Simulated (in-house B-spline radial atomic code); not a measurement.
The Mn⁸⁺ ion in the configuration [Ne] 3s2 3p5 (high spin). All runs are non-relativistic, spin-polarised and spherical, computed with an in-house B-spline radial code. Hartree-Fock is the average over the configuration. Wanted, and plotted below: the eigenvalue (eV) of the 3p down orbital by 5 methods.

The deepest is Hartree-Fock (−220.7) and the shallowest AM05 (−208.3), a spread of 12.4 eV. In order (eV): Hartree-Fock (−220.7), LDA (VWN5) (−208.5), LDA (PW92) (−208.5), PBE (−208.5), AM05 (−208.3). On the whole, exact exchange removes self-interaction and deepens occupied levels.

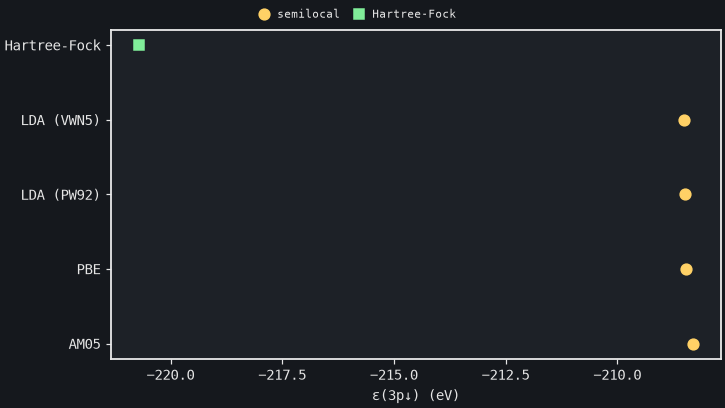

Cost: 5 timed runs behind this took 0.09 to 0.35 s of wall time each (median 0.1 s), on one thread (processor not recorded).
